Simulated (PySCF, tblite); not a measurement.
# methacrolein (C₄H₆O): isotopologues and vibrational averages

Aim: rotational constants, zero-point energies and shieldings of isotopologues of methacrolein (C₄H₆O) (`C=C(C)C=O`).

Programs: PySCF 2.14.0 with density-fitted response routines of our own, and tblite 0.8.0. All values are computed, except where a source is named. Atoms count from 0 throughout.

## 1. The molecule as given

11 atoms, charge 0, multiplicity 1; geometry from: force field or distance geometry start.

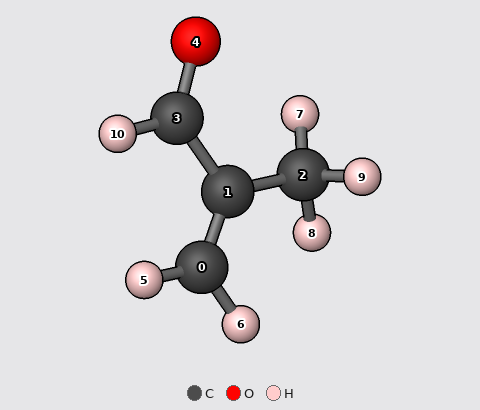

The starting geometry (carbon dark grey, oxygen red, hydrogen pink), atoms numbered.

## 2. GFN2-xTB relaxation, lowest of a short conformer search

What the job is given:

```
{"job": {"xc": "GFN2-xTB", "basis": "xTB", "kind": "relax"}, "charge": 0, "multiplicity": 1}
C     -1.149400    -0.684500    -0.440000
C     -0.055000    -0.148400    -0.053800
C      0.133300     1.293400     0.049700
C      1.045900    -1.039900     0.346600
O      2.131500    -0.587900     0.809700
H     -1.302400    -1.757300    -0.485200
H     -2.004100     0.003000    -0.751800
H      0.846900     1.610200     0.839500
H     -0.887800     1.743900     0.209900
H      0.417800     1.716700    -0.930100
H      0.845000    -2.138600     0.301700
```

Launch:

```bash
OMP_NUM_THREADS=1 python ens_run.py task.json out
```

The driver reads the study from task.json and runs its stages one after another.

Log:

```text
step      E/eV     max force
  0    -424.97249    4.717
  1    -425.10789    4.841
  2    -425.31880    1.179
  3    -425.33880    1.119
  4    -425.35960    0.339
  5    -425.38001    0.331
  6    -425.38863    0.304
  7    -425.39312    0.161
  8    -425.39630    0.151
  9    -425.39907    0.192
 10    -425.40158    0.139
 11    -425.40419    0.167
 12    -425.40679    0.146
 13    -425.40887    0.123
 14    -425.41039    0.105
 15    -425.41174    0.099
 16    -425.41294    0.107
 17    -425.41360    0.080
 18    -425.41381    0.033
 19    -425.41389    0.024
 20    -425.41396    0.034
 21    -425.41404    0.036
 22    -425.41410    0.020
 23    -425.41414    0.020
 24    -425.41419    0.029
 25    -425.41425    0.043
 26    -425.41432    0.039
 27    -425.41438    0.021
 28    -425.41442    0.020
 29    -425.41446    0.033
 30    -425.41452    0.038
 31    -425.41457    0.027
 32    -425.41462    0.021
 33    -425.41467    0.023
 34    -425.41476    0.044
 35    -425.41492    0.065
 36    -425.41521    0.083
 37    -425.41557    0.084
 38    -425.41592    0.063
 39    -425.41625    0.049
 40    -425.41641    0.049
 41    -425.41653    0.034
 42    -425.41664    0.032
 43    -425.41673    0.032
 44    -425.41679    0.028
 45    -425.41683    0.021
 46    -425.41688    0.023
 47    -425.41699    0.055
 48    -425.41713    0.080
 49    -425.41737    0.091
 50    -425.41766    0.068
 51    -425.41797    0.043
 52    -425.41816    0.031
 53    -425.41825    0.030
 54    -425.41829    0.031
 55    -425.41840    0.035
 56    -425.41859    0.051
 57    -425.41928    0.092
 58    -425.41032    0.462
 59    -425.41991    0.081
 60    -425.42027    0.063
 61    -425.40075    0.671
 62    -425.42069    0.050
 63    -425.42099    0.040
 64    -425.42003    0.221
 65    -425.42155    0.053
 66    -425.42177    0.029
 67    -425.42181    0.082
 68    -425.42197    0.029
 69    -425.42202    0.025
 70    -425.42215    0.019
 71    -425.42219    0.020
 72    -425.42228    0.024
 73    -425.42239    0.021
 74    -425.42248    0.045
 75    -425.42252    0.017
 76    -425.42257    0.016
 77    -425.42260    0.013
 78    -425.42261    0.009
 79    -425.42262    0.008
 80    -425.42262    0.008
 81    -425.42263    0.007
 82    -425.42263    0.007
 83    -425.42264    0.006
 84    -425.42264    0.005
 85    -425.42265    0.005
 86    -425.42265    0.005
 87    -425.42265    0.005
 88    -425.42266    0.005
 89    -425.42266    0.006
 90    -425.42267    0.004
 91    -425.42267    0.002
```

Relaxing gained 0.450 eV and moved the atoms by 0.29 Å on average (rms).

## 3. Tight optimisation and Hessian

What the job is given:

```
{"job": {"xc": "B3LYP", "basis": "pcSseg-1", "grid": 2, "temperatures": [298.15, 400], "kind": "geom"}, "charge": 0, "multiplicity": 1}
C     -1.244696    -0.721366    -0.360750
C     -0.088439    -0.144912    -0.036790
C      0.118482     1.332730     0.047700
C      1.084599    -0.983192     0.264503
O      2.173875    -0.569302     0.566677
H     -1.347891    -1.792885    -0.409054
H     -2.124998    -0.143755    -0.587508
H      0.450065     1.598732     1.050218
H     -0.792714     1.874628    -0.188198
H      0.907175     1.631398    -0.641164
H      0.886239    -2.071394     0.190512
```

Log:

```text
step   0  E = -6291.7359570 eV  max force = 0.58187
step   1  E = -6291.7586145 eV  max force = 0.14804
step   2  E = -6291.7591490 eV  max force = 0.02027
step   3  E = -6291.7591551 eV  max force = 0.00159
step   4  E = -6291.7591568 eV  max force = 0.00465
step   5  E = -6291.7591573 eV  max force = 0.00120
step   6  E = -6291.7591573 eV  max force = 0.00120
step   7  E = -6291.7591573 eV  max force = 0.00018
harmonic wavenumbers (cm-1): 125.7 182.9 264.6 408.3 452.9 628.7 703.8 828.7 969.3 970.3 1017.1 1032.9 1075.7 1321.5 1388.4 1408.4 1443.4 1463.8 1480.3 1691.7 1776.3 2878.9 3030.1 3088.5 3117.4 3124.8 3209.5
```

It took 6.4 min on 1 thread of Arm Neoverse V2, shared host; peak memory 0.63 GiB.

## 4. Displacements along the modes, parent

What the job is given:

```
{"job": {"xc": "B3LYP", "basis": "pcSseg-1", "grid": 2, "temperatures": [298.15, 400], "kind": "vib", "mass_numbers": [12, 12, 12, 12, 16, 1, 1, 1, 1, 1, 1]}, "charge": 0, "multiplicity": 1}
C     -1.244857    -0.729110    -0.361147
C     -0.090101    -0.134996    -0.036937
C      0.121529     1.348251     0.048766
C      1.075819    -1.004029     0.262284
O      2.171404    -0.588107     0.566963
H     -1.323899    -1.814415    -0.403366
H     -2.142619    -0.161192    -0.593548
H      0.458835     1.630457     1.052654
H     -0.794021     1.898103    -0.186117
H      0.912893     1.663654    -0.640835
H      0.876716    -2.097934     0.187429
```

Log:

```text
mode    cm-1    km/mol   phi_rrr   E(+)/cm-1  E(-)/cm-1
  1    125.70     2.65     -13.6      87.93      88.72
  2    182.94     3.61       0.9      35.55      35.33
  3    264.60     9.73     -39.2      46.69      49.18
  4    408.33     2.22     -10.3      73.71      74.39
  5    452.94    14.04       0.2      82.05      82.02
  6    628.75     3.89      40.4     114.74     111.73
  7    703.82     0.30      -1.6     129.42     129.59
  8    828.74    16.97     141.4     154.37     144.25
  9    969.33    11.61       6.8     175.73     174.99
 10    970.25    36.79      -2.6     176.34     176.75
 11   1017.10     0.99       0.7     183.90     183.88
 12   1032.87    22.59       4.2     186.78     186.28
 13   1075.66     0.47      -0.2     193.86     193.92
 14   1321.47    27.25      56.0     239.93     235.92
 15   1388.44     5.20      47.9     251.98     248.38
 16   1408.40     7.25      81.5     256.67     250.86
 17   1443.41     0.28     -36.6     258.60     261.25
 18   1463.85    10.60      -0.8     263.54     263.59
 19   1480.32    17.38     -18.9     265.87     267.15
 20   1691.71     6.94     354.0     317.71     292.25
 21   1776.32   226.73     562.7     340.86     300.41
 22   2878.85   105.13   -1977.1     453.32     595.23
 23   3030.07    10.01   -1062.1     508.93     585.33
 24   3088.47     6.86       0.1     558.94     558.91
 25   3117.43     9.95    1113.3     604.54     524.71
 26   3124.84     3.24    1337.9     613.24     517.08
 27   3209.45     5.39    -483.2     563.40     598.18
```

It took 6.9 min on 1 thread of Arm Neoverse V2, shared host; peak memory 0.63 GiB.

## 5. Displacements along the modes, 2H at atom 10

The job, as its differences from that of step 4:

```diff
@@ -1,2 +1,2 @@
-{"job": {"xc": "B3LYP", "basis": "pcSseg-1", "grid": 2, "temperatures": [298.15, 400], "kind": "vib", "mass_numbers": [12, 12, 12, 12, 16, 1, 1, 1, 1, 1, 1]}, "charge": 0, "multiplicity": 1}
+{"job": {"xc": "B3LYP", "basis": "pcSseg-1", "grid": 2, "temperatures": [298.15, 400], "kind": "vib", "mass_numbers": [12, 12, 12, 12, 16, 1, 1, 1, 1, 1, 2]}, "charge": 0, "multiplicity": 1}
 C     -1.244857    -0.729110    -0.361147
```

Log:

```text
mode    cm-1    km/mol   phi_rrr   E(+)/cm-1  E(-)/cm-1
  1    124.38     2.97     -13.1      80.59      81.27
  2    169.57     2.69       1.5      33.25      33.04
  3    262.56     9.62     -37.2      46.39      48.74
  4    403.89     1.92      10.5      73.57      72.88
  5    423.64     8.88       0.2      76.72      76.66
  6    624.95     4.08     -38.2     111.13     113.97
  7    683.80     2.19      -1.5     125.50     125.66
  8    788.68    13.61     117.9     146.26     137.87
  9    900.16     5.29       0.2     162.24     162.28
 10    956.91     7.25      47.8     174.74     171.09
 11    970.65    35.18      -0.9     176.71     176.52
 12   1026.35    12.88       6.9     185.48     185.19
 13   1068.24     0.83       0.1     192.71     192.67
 14   1080.46    12.40      55.9     196.73     192.61
 15   1321.86    23.73      54.7     240.00     236.03
 16   1404.92    10.96      70.0     255.66     250.61
 17   1433.02     0.08      44.4     259.63     256.48
 18   1463.83    10.62      -0.4     263.55     263.57
 19   1478.73    17.35     -28.4     265.23     267.22
 20   1689.96     6.48    -360.1     291.72     317.63
 21   1760.98   229.31    -535.4     298.56     337.07
 22   2126.88    74.91   -1221.4     342.15     429.92
 23   3030.06    10.46   -1062.2     508.93     585.33
 24   3088.46     6.86       0.1     558.94     558.91
 25   3117.43    10.05    1113.6     604.55     524.70
 26   3124.80     3.06    1338.6     613.26     517.06
 27   3209.44     5.27    -483.7     563.38     598.20
```

It took 7 min on 1 thread of Arm Neoverse V2, shared host; peak memory 0.63 GiB.

## 6. Vibrational averages by isotopologue

What the job is given:

```
{"job": {"xc": "B3LYP", "basis": "pcSseg-1", "grid": 2, "temperatures": [298.15, 400], "kind": "iso"}, "charge": 0, "multiplicity": 1}
C     -1.244857    -0.729110    -0.361147
C     -0.090101    -0.134996    -0.036937
C      0.121529     1.348251     0.048766
C      1.075819    -1.004029     0.262284
O      2.171404    -0.588107     0.566963
H     -1.323899    -1.814415    -0.403366
H     -2.142619    -0.161192    -0.593548
H      0.458835     1.630457     1.052654
H     -0.794021     1.898103    -0.186117
H      0.912893     1.663654    -0.640835
H      0.876716    -2.097934     0.187429
```

Log:

```text
parent
  Be/MHz 8624.204 4393.391 2963.535
  B0/MHz 8556.48 4364.406 2941.519
  ZPE/cm-1 19542.0
  <sigma>(0 K)/ppm 34.895 18.655 157.761 -22.402 -381.324 25.154 24.681 28.828 29.278 28.805 21.541
2H at atom 10
  Be/MHz 8207.825 4364.322 2899.953
  B0/MHz 8144.01 4335.077 2878.5
  ZPE/cm-1 18867.3
  <sigma>(0 K)/ppm 34.946 18.729 157.833 -22.113 -380.766 25.154 24.684 28.831 29.281 28.806 21.634
```

1 thread of Arm Neoverse V2, shared host; peak memory 0.63 GiB.

Rotational constants (MHz) at equilibrium and in the ground state:

| isotopologue | Be | B0 | zero-point change (cm⁻¹) |
| --- | --- | --- | --- |
| parent | 8624.2, 4393.4, 2963.5 | 8556.5, 4364.4, 2941.5 | 0.0 |
| 2H at atom 10 | 8207.8, 4364.3, 2900.0 | 8144.0, 4335.1, 2878.5 | -674.7 |

Shieldings of the first species (ppm): at equilibrium, the vibrational parts at 0 K, and the averages:

| atom | equilibrium | anharmonic | harmonic | 0 K | 298.15 K | 400 K |
| --- | --- | --- | --- | --- | --- | --- |
| C0 | 39.25 | -0.44 | -3.91 | 34.89 | 34.84 | 34.77 |
| C1 | 22.64 | -1.07 | -2.92 | 18.66 | 18.46 | 18.21 |
| C2 | 161.99 | 1.61 | -5.84 | 157.76 | 158.56 | 158.85 |
| C3 | -19.10 | 0.15 | -3.46 | -22.40 | -22.38 | -22.45 |
| O4 | -365.54 | 2.74 | -18.53 | -381.32 | -379.72 | -379.33 |
| H5 | 25.63 | -0.08 | -0.40 | 25.15 | 25.12 | 25.10 |
| H6 | 25.16 | -0.05 | -0.43 | 24.68 | 24.67 | 24.66 |
| H7 | 29.49 | 0.30 | -0.96 | 28.83 | 28.76 | 28.73 |
| H8 | 29.94 | 0.24 | -0.90 | 29.28 | 29.23 | 29.21 |
| H9 | 29.50 | 0.27 | -0.96 | 28.80 | 28.71 | 28.66 |
| H10 | 21.98 | -0.05 | -0.39 | 21.54 | 21.54 | 21.53 |

Isotope effects on the shieldings at 0 K (ppb; positive means more shielded):

| atom | 2H at atom 10 |
| --- | --- |
| C0 | 52 |
| C1 | 74 |
| C2 | 72 |
| C3 | 290 |
| O4 | 558 |
| H5 | 0 |
| H6 | 3 |
| H7 | 3 |
| H8 | 3 |
| H9 | 2 |
| H10 | 93 |

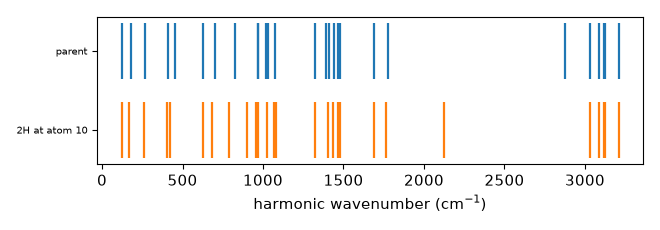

Harmonic wavenumbers of each isotopologue.

## 7. Results

| quantity | value |
| --- | --- |
| point group | Cs |
| B0 of the first species | 8556.5, 4364.4, 2941.5 MHz |
| zero-point energy | 19542 cm⁻¹ |
| zero-point change of σ(O4) | -15.79 ppm |

**Reading.** Zero-point motion changes the shielding of O4 most, by -15.79 ppm. The largest secondary isotope effect is 558 ppb on O4, 2 bonds from the change (2H at atom 10). The job flags a low mode; perturbation theory is less sure for low modes. Internal rotors are held in one well.
